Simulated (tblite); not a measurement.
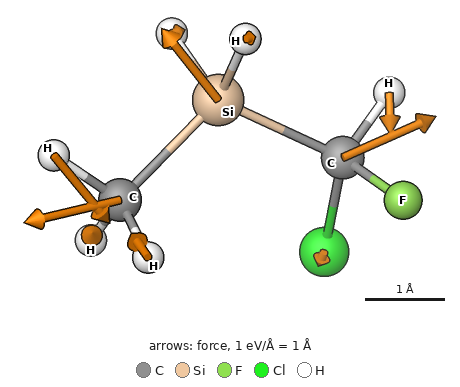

Starting geometry of C$_{2}$H$_{6}$ClFSi with the computed forces as orange arrows. A ball-and-stick model, seen at a tilt.

Computed with tblite, GFN2-xTB geometry optimisation, gas phase. 

### Is this structure relaxed? If not, where do the atoms go?

It isn't relaxed: the largest force vector, on a C atom, is 1.45 eV/Å. The final displacements have little in common with the starting forces (cosine between the two patterns 0.23). Over 67 geometry steps the energy falls by 18.7 kJ/mol. The F atom moves most after the best rigid fit: 0.30 Å. Largest moves by element: F 0.30 Å, Cl 0.24 Å, H 0.23 Å, Si 0.13 Å, C 0.05 Å. Among the contacts that change: C–Si 1.869 → 1.937 Å, C–H 1.132 → 1.086 Å, C–Si 1.852 → 1.890 Å, C–H 1.115 → 1.093 Å. Among the angles between lasting bonds that change: Si–C–H 107.4° → 115.4°, C–Si–C 113.1° → 106.9°, C–Si–H 107.9° → 114.0°. The run took 0.33 s on 1 thread of Arm Neoverse V1, on a shared host.
